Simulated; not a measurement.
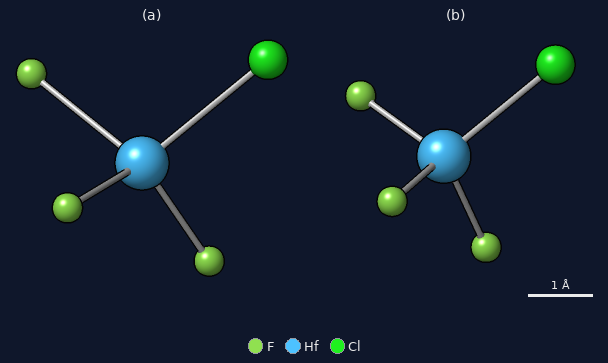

The structure of HfClF3 (coarse preliminary run) before (left) and after (right) a relaxation, at one scale.

Style: ball-and-stick. Shown face on.

The start comes from a force field.

Theory: RKS PBE-D4/def2-SVP. (force threshold 0.03 eV/Å; at most 200 steps)

> Summarise the run.

After 5 geometry steps the energy has fallen by 4.365 eV. The largest force component goes from 4.4 to 0.018 eV/Å. The largest move after the best rigid fit is that of an F atom, 0.53 Å. By element the largest moves are F 0.53 Å, Cl 0.30 Å, Hf 0.12 Å. Some distances before and after: F–Hf 2.432 → 1.910 Å, F–Hf 2.268 → 1.910 Å, Cl–Hf 2.626 → 2.357 Å, F–Hf 2.152 → 1.910 Å. Among the angles between lasting bonds that change: F–Hf–F 125.8° → 108.9°, F–Hf–F 96.5° → 109.0°, F–Hf–Cl 99.9° → 110.0°.

Cost: a run of the calculation behind this (5 atoms in its input) took 5.5 s on 4 threads of Arm Neoverse V2. Command: `dft run in.yaml --threads 4 --pin off --events-out ev --progress --plain --max-ram 10444MiB`. The host was shared, and the program was a development build.
